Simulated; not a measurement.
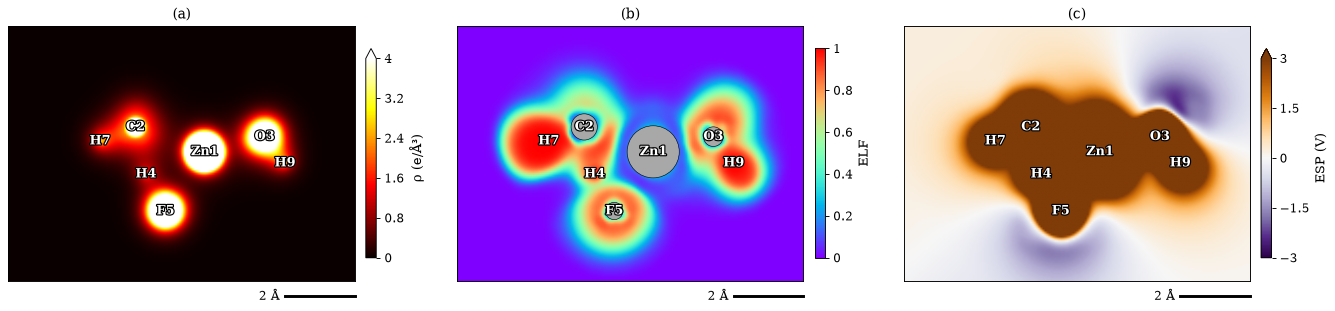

*CH5FOZn. (a) total electron density; (b) ELF; (c) electrostatic potential on the plane of atoms H4, Zn1 and F5. Grey discs cover the atomic cores in the ELF map.*

A transition-state structure; geometry: PBE0-D4/def2-TZVP.

All numbers below come from an electronic-structure code, RKS PBE0-D4/def2-TZVPP.

```json
{"atom": "Zn", "x (Å)": "-0.1370", "y (Å)": "-0.5178", "z (Å)": "-0.6691"}
{"atom": "C", "x (Å)": "0.3122", "y (Å)": "0.4907", "z (Å)": "1.1254"}
{"atom": "O", "x (Å)": "-0.1181", "y (Å)": "-2.0766", "z (Å)": "-1.5319"}
{"atom": "H", "x (Å)": "-0.2379", "y (Å)": "1.1394", "z (Å)": "0.0281"}
{"atom": "F", "x (Å)": "-0.6975", "y (Å)": "1.4019", "z (Å)": "-1.0490"}
{"atom": "H", "x (Å)": "1.3665", "y (Å)": "0.2105", "z (Å)": "1.1884"}
{"atom": "H", "x (Å)": "0.2538", "y (Å)": "1.5071", "z (Å)": "1.5314"}
{"atom": "H", "x (Å)": "-0.2789", "y (Å)": "-0.1309", "z (Å)": "1.8021"}
{"atom": "H", "x (Å)": "-0.4631", "y (Å)": "-2.0243", "z (Å)": "-2.4253"}
```

### What does the map show?

- The section cuts through Zn, C, O, H and F sites.
- Zn–O (1.78 Å): ρ at the midpoint is about 0.9 e/Å³; the ELF peaks at about 0.85 in the valence shell of O, 0.6 Å from its nucleus, and is about 0.25 at the midpoint.
- Zn–F (2.04 Å): ρ at the midpoint is about 0.44 e/Å³; the ELF is about 0.10 at the midpoint.
- C–Zn (2.11 Å): ρ at the midpoint is about 0.53 e/Å³; the ELF peaks at about 0.85 in the valence shell of C, 0.7 Å from its nucleus, and is about 0.35 at the midpoint.
- O–H (0.96 Å): ρ at the midpoint is about 3.8 e/Å³; the ELF climbs to about 1 towards the hydrogen, as it does in any bond to H: a covalent bond by its length.
- C–H (1.10 Å): the density is about 1.9 e/Å³ at the midpoint; the ELF climbs to about 1 towards the hydrogen (a covalent bond by its length).
- The ELF also peaks beside F5 and O3, away from the bonds: lone-pair regions.
- Outside the dense part of the molecule the potential is most negative (−2.4 V) near O3.

Cost: the PBE0-D4/def2-TZVPP run behind this (9 atoms in its input) took 2.1 s (wall time) on 8 threads of virtual AMD Turin. Launch command: `dft run in.yaml --threads 8 --pin off --events-out ev --progress --plain --max-ram 19148MiB`. The host was shared with other jobs. The program was a development build.
